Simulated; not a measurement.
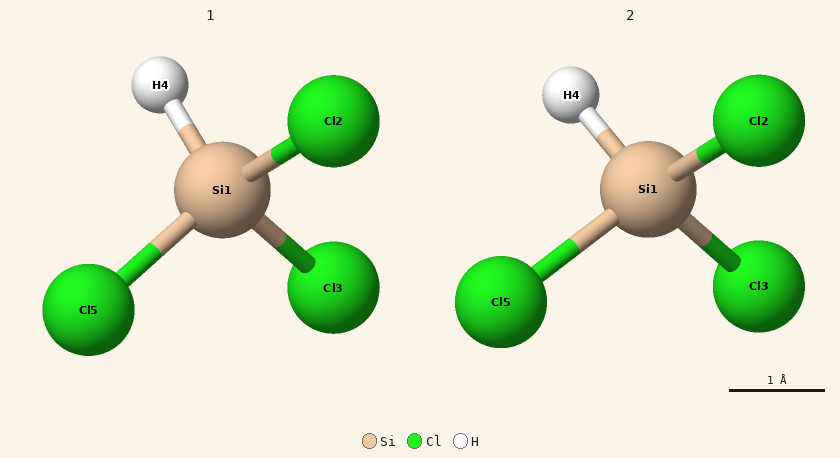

Two geometries of SiHCl3, drawn at one scale. One is the start of a relaxation, the other its converged end. Style: ball-and-stick. Shown from a free direction.

These are results of UHF/def2-SVP, not measurements. Set-up: collinear spin; force threshold 0.03 eV/Å; at most 50 steps.

**Which of the two is the end point?**

Structure 1 is the relaxed one. The run was meant to prepare an end point of a later path (reaction) calculation, from a guessed geometry; whether the relaxed structure still is that end point isn't judged here. Over 3 accepted moves (4 points after the start) the energy falls by 0.143 eV. The largest force component goes from 1.1 to 0.0021 eV/Å. The line search rejected the trial step at point 3 of the run, counted from 0. H4 moves most after the best rigid fit: 0.16 Å. Largest moves by element: H 0.16 Å, Cl 0.12 Å, Si 0.06 Å. Among the contacts that change: Si1–Cl5 2.085 → 2.046 Å, Si1–H4 1.424 → 1.458 Å, Si1–Cl2 2.037 → 2.046 Å. Bond angles that change, for instance: H4–Si1–Cl5 97.0° → 109.6°, Cl2–Si1–H4 113.5° → 109.6°, Cl2–Si1–Cl5 111.6° → 109.3°. Cost: 4 s on 2 threads of Arm Neoverse V2, on a shared host, peak memory 0.19 GiB.
